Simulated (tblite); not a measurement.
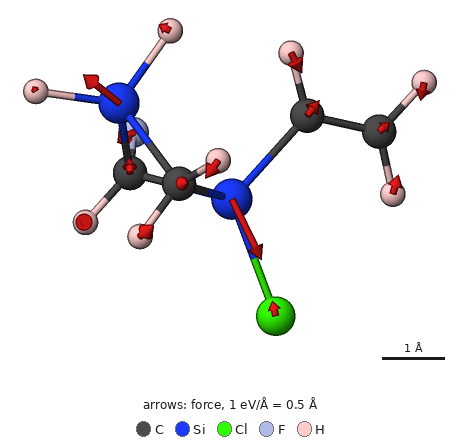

Starting geometry of C$_{4}$H$_{8}$ClFSi$_{2}$ with the computed forces as red arrows. The picture is a ball-and-stick view, seen at a tilt.

Computed with GFN2-xTB geometry optimisation, gas phase in tblite 0.8.0. 

**What follows when this structure is relaxed?**

It isn't relaxed: the largest force vector, on a Si atom, is 2.23 eV/Å. The final displacements have little in common with the starting forces (cosine between the two patterns 0.15). Over 99 geometry steps the energy falls by 17.3 kcal/mol. An H atom moves most after the best rigid fit: 1.56 Å. By element the largest moves are H 1.56 Å, F 0.78 Å, Si 0.63 Å, C 0.46 Å, Cl 0.33 Å. Some distances before and after: C–Si 1.873 → 1.942 Å, Cl–Si 2.069 → 2.028 Å, C–Si 1.880 → 1.920 Å, C–Si 1.846 → 1.878 Å. Among the angles between lasting bonds that change: H–C–H 117.5° → 106.3°, F–C–H 115.8° → 105.0°, Si–C–Si 84.5° → 93.5°. Among other motions, torsion angles change about C–Si by about 35°, C–Si by about 35°, C–Si by about 30°.

The GFN2-xTB geometry optimisation behind this (16 atoms in its input) took 1.5 s of wall time on one thread of Arm Neoverse N1, with a peak memory of 0.18 GiB. The host was shared with other jobs.
